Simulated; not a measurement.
# What BiSb (model cell, started as NiAs type) distorts into, part 2 of 3

Wanted: the energy along a soft mode of BiSb (model cell, started as NiAs type) and the structure at the end.

DFT PBEsol, scalar-relativistic, plane waves, PAW.

So far. Step 4 (The mode frozen in, largest atomic shift 0.08 Å): The run ends at a pressure of 0.30 GPa, with forces up to 0.036 eV/Å. Step 5 (Energy along the mode, all amplitudes (two of the runs …): The lowest of the steps tried is at 0.08 Å, 1.79 meV/atom below the parent; the bottom of the well need not coincide with a step.

The structure was built from a prototype and need not be the compound's stable phase.

**6. Relaxation from the frozen mode**

Starting from the lowest point found, all atoms and the cell are let go, so that strain and other modes of the same symmetry can join in.

Input file input.yaml:

```yaml
crystal:
  lattice:
    - [4.3494389625, 0.0, 0.0]
    - [1.0e-10, 7.5334492675, 0.0]
    - [0.0, 0.0, 7.7221516649]
  atoms:
    - { symbol: Bi, position: [0.5, 0.5027634451, -0.0032723685] }
    - { symbol: Bi, position: [0.0, -0.0027634451, 0.0032723685] }
    - { symbol: Bi, position: [0.5, 0.4972365549, 0.4967276315] }
    - { symbol: Bi, position: [0.0, 0.0027634451, 0.5032723685] }
    - { symbol: Sb, position: [0.0, 0.3333333333, 0.2603598069] }
    - { symbol: Sb, position: [0.5, 0.8333333333, 0.2396401931] }
    - { symbol: Sb, position: [0.5, 0.1666666667, 0.7396401931] }
    - { symbol: Sb, position: [1.0, 0.6666666667, 0.7603598069] }
kpoints:
  mp_grid: { grid: [8, 4, 4] }
hamiltonian:
  xc: pbesol
scf:
  occupations: { method: methfessel_paxton, width: 0.15 }
output:
  forces: true
  stress: true
  eigenvalues: true
  write_density: true
  write_potential: true
  elf: true
  volumetric_format: npy
relax:
  adjacent_minimum: "off"
  f_tol: 0.002
  max_steps: 120
  cell: { stress_tol: 0.03 }
```

On the command line:

```bash
$ dft run input.yaml --threads 4 --pin off --max-ram 7168MiB --backend cpu --events-out ev --progress --plain --runs-dir out
```

Numbers of over 12 decimals in the logs are rounded to 6 here.

Output:

```text
[...]
Crystal: 8 atoms, lattice volume = 253.026 Å³
Basis set: ecut = 420 eV, 4975 PW (Γ), exchange–correlation on 60×108×108 points (8 copies of the dense FFT grid, shifted against one another)
Bands: 72, of which v1, the nominal top of the filled ones, is band 60 counted from 1 (59 counted from 0)
Symmetry: 8 space group operations
[...]
k-points: 45 of 128
[...]
SCF iter   1: F=—  HF=-74599.719708 eV  |F-HF|=—  |Δ(HF+E_count)|=         —  Δρ=1.99e-3  dr2=6.66e-3  ethr=1.77e-3  ⟨swp⟩=6.6  Hψ=12608  notcnv=0
[...]
SCF iter   8: F=-74599.713293 eV  HF=-74599.713293 eV  |F-HF|=2.42e-8  |Δ(HF+E_count)|=   1.21e-7  S|Δr|=    0.00e0  Δρ=4.06e-6  dr2=3.33e-8  ethr=8.33e-11  ⟨swp⟩=14.2  Hψ=24179  notcnv=0
SCF 1 converged in 8 iterations: F = -74599.713293 eV  dr2 = 3.33e-8
[...]
relax step   1: F+E_penalty+E_count = -74599.71329347 eV  Δ(F+E_penalty+E_count) = +0.000e0 eV  max|allowed force component| = 2.809e-2 eV/Å  Δτ_max = 0.0000 Å  P = +0.297 GPa  Ω = 253.026 Å³  (8 SCF iters, dr2 threshold 1.00e-7 eV, accepted)
Crystal: 8 atoms, lattice volume = 255.742 Å³
Basis set: ecut = 420 eV, 5039 PW (Γ), exchange–correlation on 60×108×108 points (8 copies of the dense FFT grid, shifted against one another)
[...]
iter 1 solved again at ethr=2.82e-7 eV; its pass at ethr=3.10e-3 eV (dr2=3.38e-4 eV) is discarded
[...]
SCF iter   5: F=-74599.715450 eV  HF=-74599.715450 eV  |F-HF|=1.04e-8  |Δ(HF+E_count)|=   1.97e-8  S|Δr|=    0.00e0  Δρ=4.10e-6  dr2=7.02e-8  ethr=2.49e-10  ⟨swp⟩=11.8  Hψ=25454  notcnv=0
SCF 2 converged in 5 iterations: F = -74599.715450 eV  dr2 = 7.02e-8
relax step   2: F+E_penalty+E_count = -74599.71545038 eV  Δ(F+E_penalty+E_count) = -2.157e-3 eV  max|allowed force component| = 3.065e-2 eV/Å  Δτ_max = 0.0141 Å  P = -0.219 GPa  Ω = 255.742 Å³  energy of the carried Pulay correction = -5.209e-4 eV  (5 SCF iters, dr2 threshold 2.99e-7 eV, accepted)
Crystal: 8 atoms, lattice volume = 255.053 Å³
Basis set: ecut = 420 eV, 5023 PW (Γ), exchange–correlation on 60×108×108 points (8 copies of the dense FFT grid, shifted against one another)
[...]
SCF iter   4: F=-74599.716890 eV  HF=-74599.716890 eV  |F-HF|=1.62e-8  |Δ(HF+E_count)|=   9.88e-9  S|Δr|=    0.00e0  Δρ=4.52e-6  dr2=1.01e-7  ethr=1.61e-10  ⟨swp⟩=11.7  Hψ=24490  notcnv=0
SCF 3 converged in 4 iterations: F = -74599.716890 eV  dr2 = 1.01e-7
[...]
relax step   3: F+E_penalty+E_count = -74599.71688959 eV  Δ(F+E_penalty+E_count) = -1.439e-3 eV  max|allowed force component| = 1.997e-2 eV/Å  Δτ_max = 0.0052 Å  P = -0.041 GPa  Ω = 255.053 Å³  energy of the carried Pulay correction = -3.893e-4 eV  (4 SCF iters, dr2 threshold 1.93e-7 eV, accepted)
[... from here on, the SCF cycles and remarks between the steps are left out ...]
relax step   4: F+E_penalty+E_count = -74599.71780077 eV  Δ(F+E_penalty+E_count) = -9.112e-4 eV  max|allowed force component| = 1.366e-2 eV/Å  Δτ_max = 0.0147 Å  P = -0.020 GPa  Ω = 255.220 Å³  energy of the carried Pulay correction = -4.212e-4 eV  (6 SCF iters, dr2 threshold 2.49e-8 eV, accepted)
relax step   5: F+E_penalty+E_count = -74599.71856960 eV  Δ(F+E_penalty+E_count) = -7.688e-4 eV  max|allowed force component| = 7.551e-3 eV/Å  Δτ_max = 0.0373 Å  P = +0.056 GPa  Ω = 255.729 Å³  energy of the carried Pulay correction = -5.185e-4 eV  (7 SCF iters, dr2 threshold 1.17e-8 eV, accepted)
relax step   6: F+E_penalty+E_count = -74599.71867939 eV  Δ(F+E_penalty+E_count) = -1.098e-4 eV  max|allowed force component| = 8.058e-3 eV/Å  Δτ_max = 0.0047 Å  P = -0.010 GPa  Ω = 255.819 Å³  energy of the carried Pulay correction = -5.357e-4 eV  (5 SCF iters, dr2 threshold 2.78e-8 eV, accepted)
relax step   7: F+E_penalty+E_count = -74599.71873927 eV  Δ(F+E_penalty+E_count) = -5.988e-5 eV  max|allowed force component| = 2.301e-3 eV/Å  Δτ_max = 0.0030 Å  P = +0.002 GPa  Ω = 255.752 Å³  energy of the carried Pulay correction = -5.228e-4 eV  (6 SCF iters, dr2 threshold 4.06e-9 eV, accepted)
relax step   8: F+E_penalty+E_count = -74599.71876879 eV  Δ(F+E_penalty+E_count) = -2.952e-5 eV  max|allowed force component| = 2.088e-3 eV/Å  Δτ_max = 0.0025 Å  P = +0.005 GPa  Ω = 255.766 Å³  energy of the carried Pulay correction = -5.255e-4 eV  (7 SCF iters, dr2 threshold 3.31e-10 eV, accepted)
relax step   9: F+E_penalty+E_count = -74599.72019740 eV  Δ(F+E_penalty+E_count) = -1.429e-3 eV  max|allowed force component| = 2.904e-2 eV/Å  Δτ_max = 0.0522 Å  P = +0.096 GPa  Ω = 255.875 Å³  energy of the carried Pulay correction = -5.464e-4 eV  (9 SCF iters, dr2 threshold 2.73e-10 eV, accepted)
relax step  10: F+E_penalty+E_count = -74599.70695851 eV  Δ(F+E_penalty+E_count) = +1.324e-2 eV  max|allowed force component| = 2.113e-1 eV/Å  Δτ_max = 0.1958 Å  P = +0.681 GPa  Ω = 255.568 Å³  energy of the carried Pulay correction = -4.878e-4 eV  (8 SCF iters, dr2 threshold 1.03e-7 eV, rejected (line search))
relax step  11: F+E_penalty+E_count = -74599.73679189 eV  Δ(F+E_penalty+E_count) = -1.659e-2 eV  max|allowed force component| = 6.221e-2 eV/Å  Δτ_max = 0.0952 Å  P = +0.040 GPa  Ω = 255.287 Å³  energy of the carried Pulay correction = -4.340e-4 eV  (11 SCF iters, accepted)
relax step  12: F+E_penalty+E_count = -74599.76106899 eV  Δ(F+E_penalty+E_count) = -2.428e-2 eV  max|allowed force component| = 2.576e-2 eV/Å  Δτ_max = 0.0978 Å  P = -0.015 GPa  Ω = 254.323 Å³  energy of the carried Pulay correction = -2.494e-4 eV  (6 SCF iters, dr2 threshold 4.64e-7 eV, accepted)
relax step  13: F+E_penalty+E_count = -74599.79366325 eV  Δ(F+E_penalty+E_count) = -3.259e-2 eV  max|allowed force component| = 1.185e-1 eV/Å  Δτ_max = 0.1168 Å  P = +0.156 GPa  Ω = 252.800 Å³  energy of the carried Pulay correction = +4.364e-5 eV  (6 SCF iters, dr2 threshold 7.04e-7 eV, accepted)
relax step  14: F+E_penalty+E_count = -74599.80966685 eV  Δ(F+E_penalty+E_count) = -1.600e-2 eV  max|allowed force component| = 2.465e-1 eV/Å  Δτ_max = 0.1792 Å  P = +0.223 GPa  Ω = 249.474 Å³  energy of the carried Pulay correction = +6.897e-4 eV  (6 SCF iters, dr2 threshold 8.00e-7 eV, accepted)
relax step  15: F+E_penalty+E_count = -74599.78260903 eV  Δ(F+E_penalty+E_count) = +2.706e-2 eV  max|allowed force component| = 2.083e-1 eV/Å  Δτ_max = 0.1412 Å  P = -1.455 GPa  Ω = 254.176 Å³  energy of the carried Pulay correction = -2.211e-4 eV  (6 SCF iters, dr2 threshold 8.00e-7 eV, rejected (line search))
[...]
relax step  27: F+E_penalty+E_count = -74600.07673430 eV  Δ(F+E_penalty+E_count) = -3.280e-2 eV  max|allowed force component| = 5.917e-2 eV/Å  Δτ_max = 0.0976 Å  P = -0.417 GPa  Ω = 253.174 Å³  energy of the carried Pulay correction = -2.857e-5 eV  (11 SCF iters, accepted)
relax step  28: F+E_penalty+E_count = -74600.09321327 eV  Δ(F+E_penalty+E_count) = -1.648e-2 eV  max|allowed force component| = 3.165e-2 eV/Å  Δτ_max = 0.0972 Å  P = +0.056 GPa  Ω = 249.958 Å³  energy of the carried Pulay correction = +5.953e-4 eV  (6 SCF iters, dr2 threshold 8.00e-7 eV, accepted)
relax step  29: F+E_penalty+E_count = -74600.10005078 eV  Δ(F+E_penalty+E_count) = -6.838e-3 eV  max|allowed force component| = 3.117e-2 eV/Å  Δτ_max = 0.0733 Å  P = +0.274 GPa  Ω = 248.050 Å³  energy of the carried Pulay correction = +9.691e-4 eV  (6 SCF iters, dr2 threshold 5.20e-7 eV, accepted)
relax step  30: F+E_penalty+E_count = -74600.10503726 eV  Δ(F+E_penalty+E_count) = -4.986e-3 eV  max|allowed force component| = 1.552e-2 eV/Å  Δτ_max = 0.0360 Å  P = +0.193 GPa  Ω = 248.455 Å³  energy of the carried Pulay correction = +8.896e-4 eV  (5 SCF iters, dr2 threshold 7.01e-7 eV, accepted)
relax step  31: F+E_penalty+E_count = -74600.10673087 eV  Δ(F+E_penalty+E_count) = -1.694e-3 eV  max|allowed force component| = 1.346e-2 eV/Å  Δτ_max = 0.0627 Å  P = -0.244 GPa  Ω = 249.722 Å³  energy of the carried Pulay correction = +6.414e-4 eV  (5 SCF iters, dr2 threshold 3.98e-7 eV, accepted)
relax step  32: F+E_penalty+E_count = -74600.10723357 eV  Δ(F+E_penalty+E_count) = -5.027e-4 eV  max|allowed force component| = 2.376e-2 eV/Å  Δτ_max = 0.0331 Å  P = -0.022 GPa  Ω = 249.397 Å³  energy of the carried Pulay correction = +7.049e-4 eV  (6 SCF iters, dr2 threshold 3.00e-7 eV, accepted)
relax step  33: F+E_penalty+E_count = -74600.10760258 eV  Δ(F+E_penalty+E_count) = -3.690e-4 eV  max|allowed force component| = 1.712e-2 eV/Å  Δτ_max = 0.0474 Å  P = +0.075 GPa  Ω = 248.517 Å³  energy of the carried Pulay correction = +8.774e-4 eV  (7 SCF iters, dr2 threshold 3.53e-8 eV, accepted)
relax step  34: F+E_penalty+E_count = -74600.10861277 eV  Δ(F+E_penalty+E_count) = -1.010e-3 eV  max|allowed force component| = 3.717e-3 eV/Å  Δτ_max = 0.0220 Å  P = +0.005 GPa  Ω = 248.938 Å³  energy of the carried Pulay correction = +7.948e-4 eV  (6 SCF iters, dr2 threshold 3.83e-8 eV, accepted)
relax step  35: F+E_penalty+E_count = -74600.10864475 eV  Δ(F+E_penalty+E_count) = -3.199e-5 eV  max|allowed force component| = 1.312e-3 eV/Å  Δτ_max = 0.0041 Å  P = -0.002 GPa  Ω = 248.951 Å³  energy of the carried Pulay correction = +7.922e-4 eV  (5 SCF iters, dr2 threshold 8.63e-10 eV, accepted)
relax step  36: F+E_penalty+E_count = -74600.10864942 eV  Δ(F+E_penalty+E_count) = -4.662e-6 eV  max|allowed force component| = 1.085e-3 eV/Å  Δτ_max = 0.0030 Å  P = +0.004 GPa  Ω = 248.933 Å³  energy of the carried Pulay correction = +7.958e-4 eV  (7 SCF iters, accepted)
relax step  37: F+E_penalty+E_count = -74600.12156589 eV  Δ(F+E_penalty+E_count) = -1.292e-2 eV  max|allowed force component| = 1.088e-3 eV/Å  Δτ_max = 0.0000 Å  P = +0.127 GPa  Ω = 248.933 Å³  stress off target by 3.53e-1 GPa  SCF on the basis re-selected at this cell (its energy is not comparable with the rows above)  (7 SCF iters)
relax step  38: F+E_penalty+E_count = -74600.12268176 eV  Δ(F+E_penalty+E_count) = -1.116e-3 eV  max|allowed force component| = 3.435e-3 eV/Å  Δτ_max = 0.0042 Å  P = -0.057 GPa  Ω = 249.686 Å³  energy of the carried Pulay correction = -1.464e-4 eV  (4 SCF iters, dr2 threshold 3.12e-7 eV, accepted)
relax step  39: F+E_penalty+E_count = -74600.12323165 eV  Δ(F+E_penalty+E_count) = -5.499e-4 eV  max|allowed force component| = 2.849e-3 eV/Å  Δτ_max = 0.0038 Å  P = -0.004 GPa  Ω = 249.498 Å³  energy of the carried Pulay correction = -1.104e-4 eV  (5 SCF iters, dr2 threshold 1.01e-7 eV, accepted)
relax step  40: F+E_penalty+E_count = -74600.12326405 eV  Δ(F+E_penalty+E_count) = -3.241e-5 eV  max|allowed force component| = 5.575e-4 eV/Å  Δτ_max = 0.0025 Å  P = +0.001 GPa  Ω = 249.484 Å³  energy of the carried Pulay correction = -1.078e-4 eV  (6 SCF iters, dr2 threshold 5.07e-10 eV, accepted)
[...]
SCF iter   1: F=—  HF=-74600.123417 eV  |F-HF|=—  |Δ(HF+E_count)|=         —  Δρ=4.69e-5  dr2=1.37e-7  ethr=4.16e-7  ⟨swp⟩=3.3  Hψ=20732  notcnv=0
eigensolver tolerance schedule: the retry pair's looser diagonalisation over-reported the residual by 3651.20 of it (diagonalisation noise at 0.96 of the residual, at the tolerance the schedule requests for it); recorded, not acted on — ethr = c·dr2/N_el stays at c = 1.0e-1
SCF iter   2: F=—  HF=-74600.123369 eV  |F-HF|=—  |Δ(HF+E_count)|=   4.72e-5  S|Δr|=    0.00e0  Δρ=2.38e-5  dr2=3.51e-8  ethr=1.14e-10  ⟨swp⟩=2.9  Hψ=8183  notcnv=0
[...]
SCF iter   5: F=-74600.123374 eV  HF=-74600.123374 eV  |F-HF|=4.37e-11  |Δ(HF+E_count)|=  1.16e-10  S|Δr|=    0.00e0  Δρ=6.59e-8  dr2=9.51e-12  ethr=1.00e-12  ⟨swp⟩=8.6  Hψ=17021  notcnv=0
SCF 41 converged in 5 iterations: F = -74600.123374 eV  dr2 = 9.51e-12
relax step  41: F+E_penalty+E_count = -74600.12337428 eV  Δ(F+E_penalty+E_count) = -1.102e-4 eV  max|allowed force component| = 5.572e-4 eV/Å  Δτ_max = 0.0000 Å  P = +0.001 GPa  Ω = 249.484 Å³  stress off target by 4.87e-3 GPa  SCF on the basis re-selected at this cell (its energy is not comparable with the rows above)  (5 SCF iters)
[...]
SCF converged after 5 iterations
[...]
Free energy (F): -74600.123374 eV
[...]
Internal energy: -74600.133133 eV  (E = F + TS)
E sigma→0 (E₀):  -74600.125814 eV
Entropy (-TS):   0.009759 eV (1.220 meV/atom)
Fermi energy:    10.216220 eV
[...]
--- Forces (eV/Å), atoms counted from 1 ---
  atom   1  Bi     0.00000000     0.00042217     0.00013743
  atom   2  Bi    -0.00000000    -0.00042217    -0.00013743
  atom   3  Bi    -0.00000000    -0.00042217     0.00013743
  atom   4  Bi     0.00000000     0.00042217    -0.00013743
  atom   5  Sb     0.00000000     0.00022044     0.00055718
  atom   6  Sb     0.00000000     0.00022044    -0.00055718
  atom   7  Sb    -0.00000000    -0.00022044    -0.00055718
  atom   8  Sb    -0.00000000    -0.00022044     0.00055718
  max |Σ_I F_I| component: 1.08e-19 eV/Å
--- Stress (GPa, compression-positive) ---
       -0.002283       0.000000      -0.000000
        0.000000       0.004868      -0.000000
       -0.000000      -0.000000      -0.000302
  P = ⅓ Tr σ = 0.0008 GPa (0.008 kbar)
--- Band table (eV; the first three rows and the last of 45) ---
  k-point 0: bands = [... 56 lower, 9.1012, 9.1489, 9.2707, 9.3086, 11.0660, 11.1215, 11.5844, 11.6009, ... 8 higher]
  k-point 1: bands = [... 56 lower, 8.9051, 9.0552, 10.0842, 10.2460, 10.3117, 10.7492, 12.3045, 12.6776, ... 8 higher]
  k-point 2: bands = [... 56 lower, 9.3579, 9.3579, 9.7356, 9.7356, 11.6233, 11.6233, 11.6584, 11.6584, ... 8 higher]
  k-point 44: bands = [... 56 lower, 10.0327, 10.0327, 10.0327, 10.0327, 10.4018, 10.4018, 10.4018, 10.4018, ... 8 higher]
--- Relaxed structure (39 steps of the walk, 35 accepted, 2 SCFs on fresh bases) ---
  F+E_penalty+E_count = -74600.12337428 eV   max|allowed force component| = 5.572e-4 eV/Å   (the final SCF, on the basis selected at the relaxed cell)
  cell:  # Å, volume = 249.4839 Å³
    - [4.443610, -2.9492532522796805e-11, 0]
    - [4.191294762586928e-11, 6.314981, -4.357879608409985e-18]
    - [0, -4.467038414753213e-18, 8.890670]
  atoms:
    - { symbol: Bi, position: [0.500000, 0.503727, 0.125799] }
    - { symbol: Bi, position: [0, -0.00372654, -0.125799] }
    - { symbol: Bi, position: [0.5, 0.496273, 0.625799] }
    - { symbol: Bi, position: [0, 0.00372654, 0.374201] }
    - { symbol: Sb, position: [0, 0.495437, 0.374884] }
    - { symbol: Sb, position: [0.500000, 0.995437, 0.125116] }
    - { symbol: Sb, position: [0.500000, 0.00456318, 0.625116] }
    - { symbol: Sb, position: [1.0, 0.504563, 0.874884] }
```

Run time: 9.4 min. Hardware: 4 threads of Arm Neoverse V2, shared host; peak memory 1.1 GiB; 37 min of CPU time.

The steps of the relaxation (22 of 41):

| step | energy less that of the first step (eV) | largest force component (eV/Å) | pressure (GPa) | volume (Å³) |
| --- | --- | --- | --- | --- |
| 1 | 0.0000 | 0.0281 | 0.30 | 253.03 |
| 3 | -0.0036 | 0.0200 | -0.04 | 255.05 |
| 5 | -0.0053 | 0.0076 | 0.06 | 255.73 |
| 7 | -0.0054 | 0.0023 | 0.00 | 255.75 |
| 9 | -0.0069 | 0.0290 | 0.10 | 255.88 |
| 11 | -0.0235 | 0.0622 | 0.04 | 255.29 |
| 12 | -0.0478 | 0.0258 | -0.01 | 254.32 |
| 14 | -0.0964 | 0.2465 | 0.22 | 249.47 |
| 16 | -0.1365 | 0.0486 | -0.11 | 249.99 |
| 18 | -0.1763 | 0.0769 | 0.44 | 247.67 |
| 20 | -0.2737 | 0.0494 | 0.55 | 248.78 |
| 22 | -0.2825 | 0.0915 | -0.19 | 252.47 |
| 24 | -0.3042 | 0.0589 | -0.28 | 254.69 |
| 26 | -0.2975 | 0.2464 | -1.00 | 253.80 |
| 28 | -0.3799 | 0.0317 | 0.06 | 249.96 |
| 30 | -0.3917 | 0.0155 | 0.19 | 248.45 |
| 31 | -0.3934 | 0.0135 | -0.24 | 249.72 |
| 33 | -0.3943 | 0.0171 | 0.07 | 248.52 |
| 35 | -0.3954 | 0.0013 | 0.00 | 248.95 |
| 37* | -0.4083 | 0.0011 | 0.13 | 248.93 |
| 39 | -0.4099 | 0.0028 | 0.00 | 249.50 |
| 41* | -0.4101 | 0.0006 | 0.00 | 249.48 |

Relaxation steps marked * repeat the geometry before them on a plane-wave basis chosen anew for their cell, so energy and pressure can jump there. Other such steps can lie between the rows shown. Relaxation steps 10, 15, 21, 26 were tried and not accepted.

The run keeps the 8 symmetry operations that it works with, so distortions that break them were not tested.

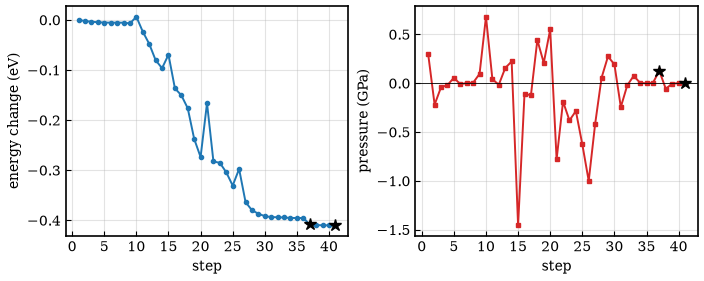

Energy and pressure along the relaxation. Stars mark steps on a basis chosen anew.

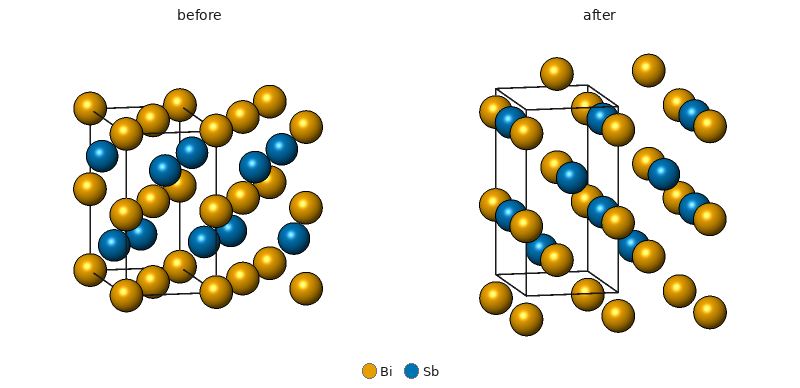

Before and after, at one scale.

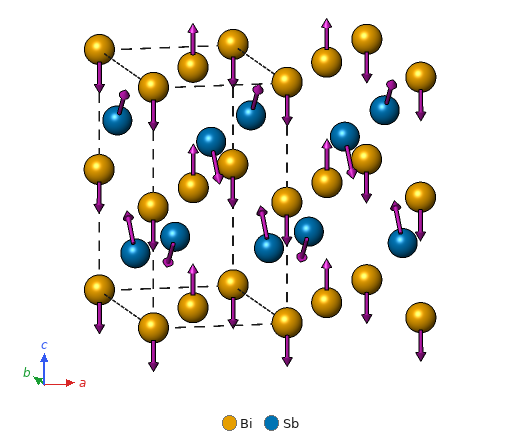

Displacements in the relaxation, scaled, measured against the changing cell; the longest in the cell stands for 1.44 Å. 2×1×1 cells are drawn. Some periodic images of atoms are drawn too.

| cell as run | before | after | change |
| --- | --- | --- | --- |
| a (Å) | 4.349 | 4.444 | +2.2 % |
| b (Å) | 7.533 | 6.315 | -16.2 % |
| c (Å) | 7.722 | 8.891 | +15.1 % |
| volume (Å³/atom) | 31.63 | 31.19 | -1.4 % |

The atoms that moved most (Å, as changes of fractional coordinates times the final cell):

| atom | dx | dy | dz | length |
| --- | --- | --- | --- | --- |
| Sb7 | 0.000 | -1.024 | -1.018 | 1.444 |
| Sb8 | 0.000 | -1.024 | 1.018 | 1.444 |
| Sb6 | 0.000 | 1.024 | -1.018 | 1.444 |
| Sb5 | 0.000 | 1.024 | 1.018 | 1.444 |
| Bi1 | 0.000 | 0.006 | 1.148 | 1.148 |
| Bi4 | 0.000 | 0.006 | -1.148 | 1.148 |
| Bi3 | 0.000 | -0.006 | 1.148 | 1.148 |
| Bi2 | 0.000 | -0.006 | -1.148 | 1.148 |

Numbers from this step:

* pressure: 7.61e-4 GPa
* volume per atom: 31.19 Å³

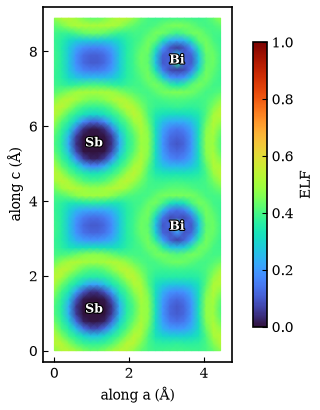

ELF in the ac plane at fractional y = 0.004, with atoms of Bi and Sb within 0.2 Å of it. It is the smooth field of the valence electrons, not physical close to the nuclei. The map starts off the cell's origin, so that atoms lie inside it.

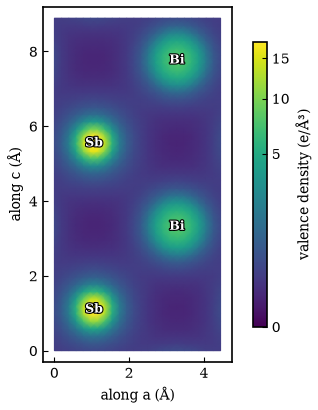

Valence density in the ac plane at fractional y = 0.004, with atoms of Bi and Sb within 0.2 Å of it. It is the smooth field of the valence electrons, not physical close to the nuclei. The map starts off the cell's origin, so that atoms lie inside it. The colour scale is stretched toward low values.

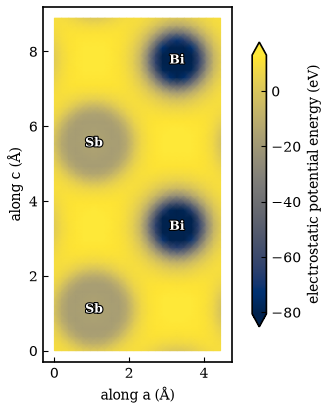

Electrostatic potential energy in the ac plane at fractional y = 0.004, with atoms of Bi and Sb within 0.2 Å of it. With pseudopotentials it is smooth inside the atoms' cores, unlike the true potential. The map starts off the cell's origin, so that atoms lie inside it.

The distorted start has space group Pnma; the relaxation ends in Pnma.

(Continued in part 3 of 3.)

[Logs are printed without paths, hosts, clocks, repeated set-up lines and the standing remarks that a program may print on its own settings, such as how far it seeks lower states.]

[Hosts, paths, dates, database ids (printed as entryN), source tags and the programs' standing remarks are cut or masked in the printed files.]
